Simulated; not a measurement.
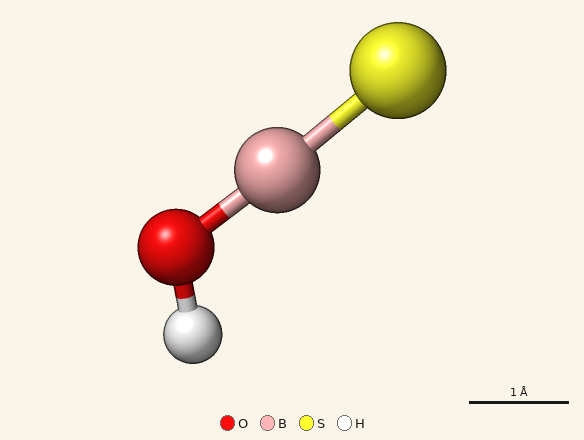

A ball-and-stick model of a molecule. Every bond is drawn as one stick, whatever its order.

**Give the formula.**

BHOS, 4 atoms: 1 boron, 1 hydrogen, 1 oxygen and 1 sulfur.

**Count the bonded pairs by element.**

1 B–O, 1 B–S, 1 O–H. Sticks follow a distance rule.

More results for the same structure follow; atom numbers are the same in all pictures, views and colours differ. The geometry was computed by an optimisation with PBE0-D4/def2-TZVP. No frequency run is at hand to confirm it as a minimum.

## Geometry

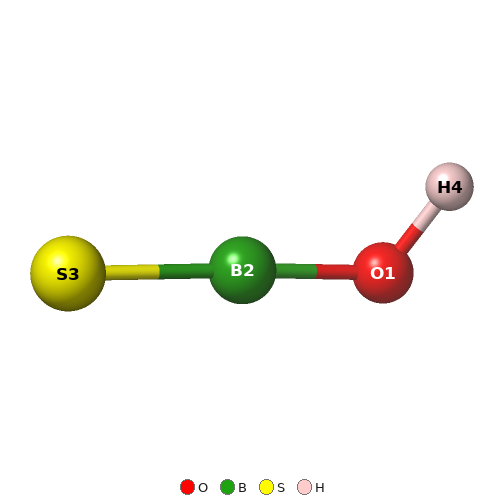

Atoms carry their numbers in the input. No frequency run is at hand to confirm it as a minimum.

**How are the neighbours of atom 1 arranged?**

O1 has 2 neighbours (B2 at 1.31, H4 at 0.96 Å); the arrangement is bent.

**Describe the coordination of atom 2.**

B2 has 2 neighbours (O1 at 1.31, S3 at 1.62 Å); the arrangement is linear.

## Electronic properties

No frequency run is at hand to confirm it as a minimum. Method: RKS PBE0-D4/def2-TZVPP.

**What is the LUMO energy (Kohn–Sham orbital)?**

−0.31 eV.

**Give the HOMO energy (Kohn–Sham orbital) at this level.**

−7.69 eV.

## Dipole moment

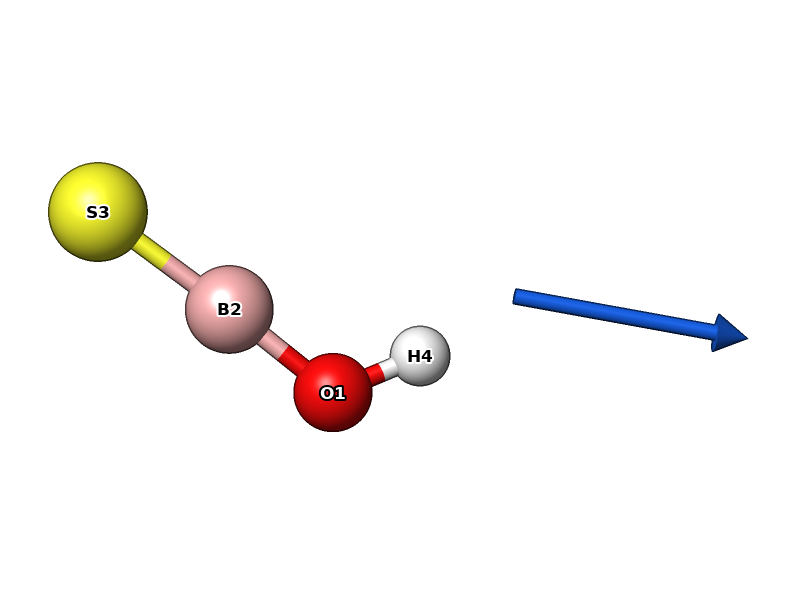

The arrow beside the molecule shows the direction of the dipole moment, from the negative to the positive end (its length means nothing). No frequency run is at hand to confirm it as a minimum. Level of theory: RKS PBE0-D4/def2-TZVP.

**How large is the dipole moment?**

3.30 D; it points from the side of S3 to the side of H4 (the outermost atoms at the two ends).

## Charges

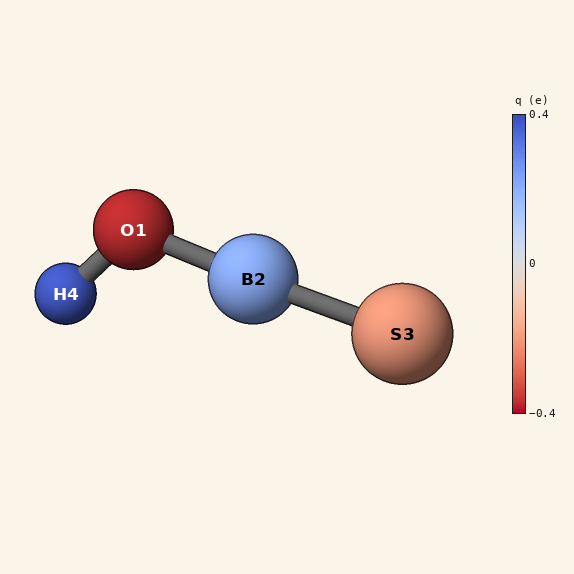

Atoms are coloured by their Mulliken charges. No frequency run is at hand to confirm it as a minimum. Properties computed with RKS PBE0-D4/def2-TZVP.

List the Mulliken charges.

```tsv
atom	value (e)
O1	−0.36
B2	0.19
S3	−0.19
H4	0.36
```

Mulliken values depend strongly on the basis set and can even reverse the polarity of a bond.

Wall-clock times with 4 atoms in the input: PBE0-D4/def2-TZVPP, 1.4 s; PBE0-D4/def2-TZVP, 9 s. They ran on 2 threads of Arm Neoverse V1. Launch command: `dft run in.yaml --threads 2 --pin off --events-out ev --progress --plain --max-ram 4352MiB`. Each time covers all that its run computed. The hosts were shared, and the program was a development build.
